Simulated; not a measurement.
# LiCl (wurtzite type): testing the settings of optics runs

Aim: run 3 optics inputs for LiCl (wurtzite type) as typed, and read from each log whether it ends well.

Method: plane waves, PAW; the settings change from run to run, as each input shows.

### 1 The system as given

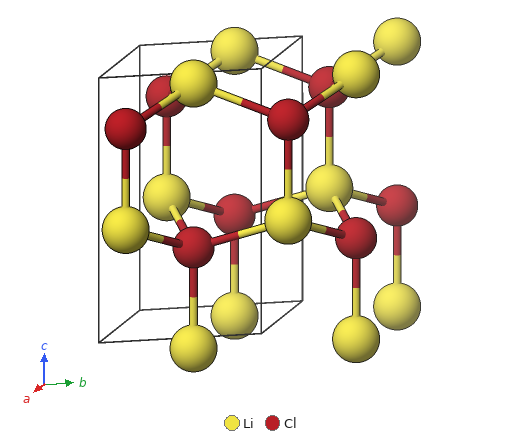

The starting structure, seen slightly off an axis (lithium yellow, chlorine red). 2×2×1 cells are drawn.

Coordinates:

```
CELL_PARAMETERS angstrom
3.89418 0.00000 0.00000
-1.94709 3.37246 0.00000
0.00000 0.00000 6.22446
ATOMIC_POSITIONS crystal
Li 0.33333 0.66667 0.99687
Li 0.66667 0.33333 0.49687
Cl 0.33333 0.66667 0.37813
Cl 0.66667 0.33333 0.87813
```

The cell was relaxed beforehand with r2SCAN; those runs aren't shown.

For scale, an earlier run with the standard settings (PBE, 6×6×4, gaussian width 0.1 eV, scissors 0 eV) gave ε∞ 2.73 (xx, yy), 2.75 (zz); tallest peak of ε₂: 7.1 at 10.70 eV.

### 2 Input 1

Input file input.yaml:

```yaml
crystal:
  lattice:
    - [3.894184079, 0.0, 0.0]
    - [-1.9470920395, 3.3724623394, 0.0]
    - [0.0, 0.0, 6.2244574429]
  atoms:
    - { symbol: Li, position: [0.3333333333, 0.6666666667, -0.003127071] }
    - { symbol: Li, position: [0.6666666667, 0.3333333333, 0.496872929] }
    - { symbol: Cl, position: [0.3333333333, 0.6666666667, 0.378127071] }
    - { symbol: Cl, position: [0.6666666667, 0.3333333333, 0.878127071] }
kpoints:
  mp_grid: { grid: [6, 6, 2] }
hamiltonian:
  xc: pbesol
scf:
  occupations: { method: fixed }
output:
  optics:
    e_range: [0.5, 20]
    de: 0.1
    sigma: 0.25
    scissors: 0
    scheme: gaussian
    bands: { spectra_wanted_up_to: 20 }
    kdotp_interpolation: "off"
  write_density: true
  write_potential: true
  elf: true
  volumetric_format: npy
```

Started as:

```console
dft run input.yaml --threads 4 --pin off --max-ram 3686MiB --backend cpu --events-out ev --progress --plain --runs-dir out
```

Log:

```text
Warning: RAYON_NUM_THREADS=4 ignored (pool sized by the plan → 4); use --threads N
Engine: dft, aarch64-unknown-linux-gnu
Pseudopotentials: kind: paw
Pseudopotential: Li, paw, valence charge 3, recommended cutoff 420 eV (normal), Li.paw
Pseudopotential: Cl, paw, valence charge 7, recommended cutoff 420 eV (normal), Cl.paw
Functional definition: PBEsol
  exchange = pbesol_x
  correlation = pbesol_c
Crystal: 4 atoms, lattice volume = 81.746 Å³
Basis set: ecut = 420 eV, 1617 PW (Γ)
Bands: 14, of which v1, the nominal top of the filled ones, is band 10 counted from 1 (9 counted from 0)
Symmetry: 12 space group operations
Space group: P63mc (ITA 186), of the structure as read, at distance tolerance 4.3e-5 Å
k-points: 14 of 72
Non-local potential: Li, projectors of the file, l = 0: 3, l = 1: 2, l = 2: 1
Non-local potential: Cl, projectors of the file, l = 0: 2, l = 1: 2, l = 2: 2
PAW form: soft (Blöchl's): semilocal exchange-correlation on the pseudo side does not see the compensation charge
PAW frozen core: Cl, regenerated for the run's functional, and the local potential with it (the file was generated under x = pbe(κ = 0.804, μ = 0.2195149727645171), c = pbe(β = 0.06672455060314922))
PAW one-centre angular grid: Li, 110 points (default); XC on 64 Gauss nodes
PAW one-centre angular grid: Cl, 110 points (default); XC on 64 Gauss nodes
Initial density: superposition of atomic densities (neutral atoms: chi_scale 0, normalization atom), corrected by the library's trained network
Initial wavefunctions: pseudopotential atomic-orbital guess
Functional: x = pbesol(κ = 0.804, μ = 0.12345679012345678), c = pbesol(β = 0.046)
SCF iter   1: F=—  HF=-2534.907170 eV  |F-HF|=—  |Δ(HF+E_count)|=         —  Δρ=3.13e-3  dr2=1.10e-2  ethr=1.77e-3  ⟨swp⟩=4.6  Hψ=945  notcnv=0  defer=24
preconditioner: auto → Resta (q_TF=auto, 2.158 Å⁻¹)  ε∞=2.7  [insulator: Δε(μ)=5.778 eV  Ē_g=12.478 eV  n_scr=22 (ndim 8)  ℏωp=16.4 eV  f_vac=0.045  ε∞_Penn≈2.7]
SCF iter   2: F=—  HF=-2534.902988 eV  |F-HF|=—  |Δ(HF+E_count)|=   4.18e-3  Δρ=1.22e-3  dr2=1.52e-3  ethr=5.50e-5  ⟨swp⟩=2.9  Hψ=439  notcnv=0  defer=28
SCF iter   3: F=—  HF=-2534.902675 eV  |F-HF|=—  |Δ(HF+E_count)|=   3.13e-4  Δρ=3.14e-4  dr2=7.67e-5  ethr=7.61e-6  ⟨swp⟩=2.0  Hψ=364  notcnv=0  defer=28
SCF iter   4: F=—  HF=-2534.902746 eV  |F-HF|=—  |Δ(HF+E_count)|=   7.09e-5  Δρ=5.38e-5  dr2=3.68e-6  ethr=3.83e-7  ⟨swp⟩=2.0  Hψ=308  notcnv=0  defer=27
SCF iter   5: F=—  HF=-2534.902755 eV  |F-HF|=—  |Δ(HF+E_count)|=   8.91e-6  Δρ=1.28e-5  dr2=1.57e-7  ethr=1.84e-8  ⟨swp⟩=2.0  Hψ=301  notcnv=0
SCF iter   6: F=—  HF=-2534.902752 eV  |F-HF|=—  |Δ(HF+E_count)|=   2.93e-6  Δρ=3.18e-6  dr2=1.06e-8  ethr=7.85e-10  ⟨swp⟩=2.0  Hψ=300  notcnv=0
SCF iter   7: F=—  HF=-2534.902752 eV  |F-HF|=—  |Δ(HF+E_count)|=   2.58e-8  Δρ=7.06e-7  dr2=4.71e-10  ethr=5.32e-11  ⟨swp⟩=2.0  Hψ=290  notcnv=0
SCF iter   8: F=-2534.902752 eV  HF=-2534.902752 eV  |F-HF|=1.36e-11  |Δ(HF+E_count)|=   1.62e-9  Δρ=8.42e-8  dr2=7.32e-12  ethr=1.00e-12  ⟨swp⟩=3.1  Hψ=847  notcnv=0
SCF 1 converged in 8 iterations: F = -2534.902752 eV  dr2 = 7.32e-12
NSCF: frozen V_eff on 14 k-points
SCF converged after 8 iterations
Free energy (F): -2534.902752 eV
Harris-Foulkes:  -2534.902752 eV  (|F-HF|=1.36e-11)
Internal energy: -2534.902752 eV  (E = F + TS)
E sigma→0 (E₀):  -2534.902752 eV
Fermi energy:    -0.208605 eV
--- Per-component energies (eV) ---
  E_band       = -234.781565
  E_kinetic    = 366.536347
  E_local      = -793.312164  (includes V_loc(G=0)·N_el)
  E_nonlocal   = -8.255479
  E_hartree    = 244.867056
  E_xc         = -233.801347
  E_vxc        = -271.092106  (∫ρ·V_xc dr)
  E_paw        = -1323.146759  (= ΣΔE_a)
  E_vpaw       = -18.392500  (= ΣTr[D̂ρ^β])
  E_aug_tail   = 0.000215  (compensation charges beyond the density's cutoff)
  E_ewald      = -787.947485
  E_core_change = 0.156864  (= ΣΔE_core)
  E_smearing   = -0.000000  (= −TS)
  E_closure    = 0.000000  (closes the sum)
  Σ components = -2534.902752   (vs F -2534.902752, Δ=0.00e0)
--- Band table (eV; the first three rows and the last of 14) ---
  k-point 0: bands = ["-42.4558", "-42.4540", "-12.9901", "-12.6600", "-2.3716", "-0.6341", "-0.6341", "-0.2925", "-0.2925", "-0.2086", "5.6036", "7.8517", "9.5817", "9.5817"]
  k-point 1: bands = ["-42.4549", "-42.4549", "-12.8319", "-12.8319", "-1.4122", "-1.4122", "-0.4669", "-0.4669", "-0.4669", "-0.4669", "6.9368", "6.9368", "9.7897", "9.7897"]
  k-point 2: bands = ["-42.4554", "-42.4538", "-12.9281", "-12.6348", "-2.2249", "-1.0348", "-0.7915", "-0.7233", "-0.3562", "-0.2971", "6.2088", "8.3738", "9.4424", "9.6252"]
  k-point 13: bands = ["-42.4537", "-42.4537", "-12.6213", "-12.6213", "-1.7914", "-1.7914", "-1.7030", "-1.7030", "-0.6415", "-0.6415", "8.3141", "8.3141", "8.4922", "8.4922"]
```

Run time: 2.5 s. Hardware: 4 threads of Arm Neoverse V2, shared host; peak memory 0.37 GiB.

From the head of optics.tsv:

```
# eps_inf(xx yy zz) = 2.783787 2.783787 2.806770
# eps_inf_bands = all
# eps_inf_summed_bands(xx yy zz) = 2.773510 2.773510 2.796382
# eps_inf_completed(xx yy zz) = 2.783787 2.783787 2.806770
# eps_inf_relative_error = 0.0191
# f_sum_n_eff(xx yy zz) = 14.592858 14.592858 14.570510 of n_electrons = 20.000000
# n_bands = 46
# n_bands_set_by = photon_energy
# valid_up_to_ev = 29.558406
# least_direct_gap_ev = 5.812208e0 at k(fractional) = 0.000000 0.000000 0.000000, k_point = 0, channel = 0, bands = 9 10 (counted from 0)
```

The dielectric function from optics.tsv (yy equals xx), one row in 4 (narrow peaks fall between the rows):

```csv
E (eV),ε₂ xx,ε₂ zz,ε₁ xx,ε₁ zz
5.10,0.00,0.00,3.55,3.64
5.50,0.03,0.08,3.87,4.02
5.90,0.39,0.35,4.01,4.09
6.30,0.27,0.87,4.49,5.00
6.70,0.70,0.93,4.44,3.54
7.10,0.54,0.04,5.25,5.08
7.50,1.78,1.52,7.19,7.31
7.90,6.18,5.90,5.16,7.30
8.30,3.99,6.11,2.25,1.14
8.70,3.65,3.05,3.06,2.21
9.10,3.67,3.83,2.63,1.58
9.50,2.62,2.38,2.43,3.09
9.90,3.76,4.25,4.38,3.81
10.30,6.30,5.50,2.12,1.23
10.70,5.73,4.25,0.80,0.58
11.10,4.43,4.18,-0.71,0.68
11.50,3.65,3.51,-0.33,-0.03
11.90,4.58,5.42,-1.21,-0.20
12.30,2.48,3.17,-1.73,-2.29
12.70,1.79,1.72,-1.38,-1.56
13.10,1.53,1.51,-1.40,-1.60
13.50,0.88,0.79,-0.56,-0.84
13.90,0.89,0.49,-0.33,-0.37
14.30,1.43,0.93,0.06,0.53
14.70,1.05,1.61,-0.24,-0.26
15.10,1.25,1.01,-0.25,-0.32
15.50,0.84,0.76,-0.37,-0.23
15.90,0.53,0.61,-0.08,0.31
16.30,0.70,1.12,0.15,-0.04
16.70,0.65,0.66,0.28,0.15
17.10,0.81,1.07,0.28,0.06
17.50,1.27,0.70,0.49,-0.07
17.90,0.97,0.58,-0.37,0.07
18.30,0.76,0.67,-0.21,0.29
18.70,0.53,1.03,-0.20,-0.14
19.10,0.35,0.37,-0.04,-0.12
19.50,0.42,0.53,0.06,-0.04
19.90,0.28,0.27,0.05,0.02
```

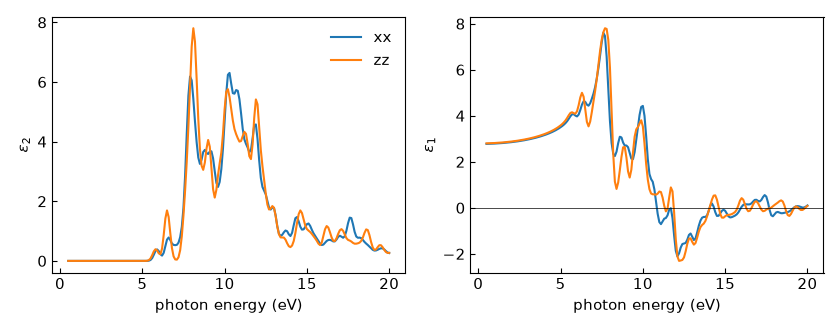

Imaginary (left) and real part (right) of the dielectric function.

Tallest peaks of ε₂ (mean of the periodic axes): 6.4 at 8.00 eV, 6.1 at 10.20 eV, 5.2 at 10.70 eV.

### 3 Input 2

Edit input.yaml of step 2 so:

```diff
@@ -18,12 +18,8 @@
   optics:
-    e_range: [0.5, 20]
-    de: 0.1
-    sigma: 0.25
-    scissors: 0
-    scheme: gaussian
-    bands: { spectra_wanted_up_to: 20 }
+    e_range: [0, 15]
+    de: 0.2
+    sigma: 0.4
+    scissors: 1.0
+    scheme: fermi_dirac
+    bands: auto
     kdotp_interpolation: "off"
-  write_density: true
-  write_potential: true
-  elf: true
-  volumetric_format: npy
```

Started as:

```console
dft run input.yaml --threads 4 --pin off --max-ram 3686MiB --backend cpu --events-out ev --progress --plain --runs-dir out
```

Log:

```text
Warning: RAYON_NUM_THREADS=4 ignored (pool sized by the plan → 4); use --threads N
[... 7 set-up lines as earlier in the session ...]
Crystal: 4 atoms, lattice volume = 81.746 Å³
Basis set: ecut = 420 eV, 1617 PW (Γ)
Bands: 14, of which v1, the nominal top of the filled ones, is band 10 counted from 1 (9 counted from 0)
[... 2 set-up lines as earlier in the session ...]
k-points: 14 of 72
[... 9 set-up lines as earlier in the session ...]
SCF iter   1: F=—  HF=-2534.907170 eV  |F-HF|=—  |Δ(HF+E_count)|=         —  Δρ=3.13e-3  dr2=1.10e-2  ethr=1.77e-3  ⟨swp⟩=4.6  Hψ=945  notcnv=0  defer=24
preconditioner: auto → Resta (q_TF=auto, 2.158 Å⁻¹)  ε∞=2.7  [insulator: Δε(μ)=5.778 eV  Ē_g=12.478 eV  n_scr=22 (ndim 8)  ℏωp=16.4 eV  f_vac=0.045  ε∞_Penn≈2.7]
SCF iter   2: F=—  HF=-2534.902988 eV  |F-HF|=—  |Δ(HF+E_count)|=   4.18e-3  Δρ=1.22e-3  dr2=1.52e-3  ethr=5.50e-5  ⟨swp⟩=2.9  Hψ=439  notcnv=0  defer=28
SCF iter   3: F=—  HF=-2534.902675 eV  |F-HF|=—  |Δ(HF+E_count)|=   3.13e-4  Δρ=3.14e-4  dr2=7.67e-5  ethr=7.61e-6  ⟨swp⟩=2.0  Hψ=364  notcnv=0  defer=28
SCF iter   4: F=—  HF=-2534.902746 eV  |F-HF|=—  |Δ(HF+E_count)|=   7.09e-5  Δρ=5.38e-5  dr2=3.68e-6  ethr=3.83e-7  ⟨swp⟩=2.0  Hψ=308  notcnv=0  defer=27
SCF iter   5: F=—  HF=-2534.902755 eV  |F-HF|=—  |Δ(HF+E_count)|=   8.91e-6  Δρ=1.28e-5  dr2=1.57e-7  ethr=1.84e-8  ⟨swp⟩=2.0  Hψ=301  notcnv=0
SCF iter   6: F=—  HF=-2534.902752 eV  |F-HF|=—  |Δ(HF+E_count)|=   2.93e-6  Δρ=3.18e-6  dr2=1.06e-8  ethr=7.85e-10  ⟨swp⟩=2.0  Hψ=300  notcnv=0
SCF iter   7: F=—  HF=-2534.902752 eV  |F-HF|=—  |Δ(HF+E_count)|=   2.58e-8  Δρ=7.06e-7  dr2=4.71e-10  ethr=5.32e-11  ⟨swp⟩=2.0  Hψ=290  notcnv=0
SCF iter   8: F=-2534.902752 eV  HF=-2534.902752 eV  |F-HF|=1.36e-11  |Δ(HF+E_count)|=   1.62e-9  Δρ=8.42e-8  dr2=7.32e-12  ethr=1.00e-12  ⟨swp⟩=3.1  Hψ=847  notcnv=0
SCF 1 converged in 8 iterations: F = -2534.902752 eV  dr2 = 7.32e-12
NSCF: frozen V_eff on 14 k-points
SCF converged after 8 iterations
Free energy (F): -2534.902752 eV
Harris-Foulkes:  -2534.902752 eV  (|F-HF|=1.36e-11)
Internal energy: -2534.902752 eV  (E = F + TS)
E sigma→0 (E₀):  -2534.902752 eV
Fermi energy:    -0.208605 eV
--- Per-component energies (eV) ---
  E_band       = -234.781565
  E_kinetic    = 366.536347
  E_local      = -793.312164  (includes V_loc(G=0)·N_el)
  E_nonlocal   = -8.255479
  E_hartree    = 244.867056
  E_xc         = -233.801347
  E_vxc        = -271.092106  (∫ρ·V_xc dr)
  E_paw        = -1323.146759  (= ΣΔE_a)
  E_vpaw       = -18.392500  (= ΣTr[D̂ρ^β])
  E_aug_tail   = 0.000215  (compensation charges beyond the density's cutoff)
  E_ewald      = -787.947485
  E_core_change = 0.156864  (= ΣΔE_core)
  E_smearing   = -0.000000  (= −TS)
  E_closure    = 0.000000  (closes the sum)
  Σ components = -2534.902752   (vs F -2534.902752, Δ=0.00e0)
--- Band table (eV; the first three rows and the last of 14) ---
  k-point 0: bands = ["-42.4558", "-42.4540", "-12.9901", "-12.6600", "-2.3716", "-0.6341", "-0.6341", "-0.2925", "-0.2925", "-0.2086", "5.6036", "7.8517", "9.5817", "9.5817"]
  k-point 1: bands = ["-42.4549", "-42.4549", "-12.8319", "-12.8319", "-1.4122", "-1.4122", "-0.4669", "-0.4669", "-0.4669", "-0.4669", "6.9368", "6.9368", "9.7897", "9.7897"]
  k-point 2: bands = ["-42.4554", "-42.4538", "-12.9281", "-12.6348", "-2.2249", "-1.0348", "-0.7915", "-0.7233", "-0.3562", "-0.2971", "6.2088", "8.3738", "9.4424", "9.6252"]
  k-point 13: bands = ["-42.4537", "-42.4537", "-12.6213", "-12.6213", "-1.7914", "-1.7914", "-1.7030", "-1.7030", "-0.6415", "-0.6415", "8.3141", "8.3141", "8.4922", "8.4922"]
```

It took 2.8 s on 4 threads of Arm Neoverse V2, shared host; peak memory 0.39 GiB.

From the head of optics.tsv:

```
# eps_inf(xx yy zz) = 2.630798 2.630798 2.650257
# eps_inf_bands = all
# eps_inf_summed_bands(xx yy zz) = 2.622344 2.622344 2.641714
# eps_inf_completed(xx yy zz) = 2.630798 2.630798 2.650257
# eps_inf_relative_error = 0.0188
# f_sum_n_eff(xx yy zz) = 14.884085 14.884085 14.858712 of n_electrons = 20.000000
# n_bands = 55
# n_bands_set_by = photon_energy
# valid_up_to_ev = 32.205008
# least_direct_gap_ev = 5.812208e0 at k(fractional) = 0.000000 0.000000 0.000000, k_point = 0, channel = 0, bands = 9 10 (counted from 0)
```

The dielectric function from optics.tsv (yy equals xx), one row in 4 (narrow peaks fall between the rows):

```tsv
E (eV)	ε₂ xx	ε₂ zz	ε₁ xx	ε₁ zz
4.60	0.00	0.00	3.02	3.06
5.40	0.02	0.02	3.25	3.31
6.20	0.10	0.14	3.63	3.72
7.00	0.38	0.53	4.14	4.21
7.80	1.06	1.11	4.83	4.75
8.60	2.80	2.88	5.03	5.21
9.40	3.79	4.20	3.52	3.33
10.20	3.69	3.70	2.83	2.44
11.00	4.40	4.17	2.44	2.09
11.80	4.79	4.30	0.74	0.85
12.60	3.92	3.94	-0.58	-0.20
13.40	2.66	2.89	-1.22	-1.24
14.20	1.55	1.53	-0.96	-1.12
15.00	1.16	1.01	-0.42	-0.42
```

Tallest peaks of ε₂ (mean of the periodic axes): 3.9 at 9.40 eV, 4.7 at 11.60 eV.

(Continued in part 2 of 2.)
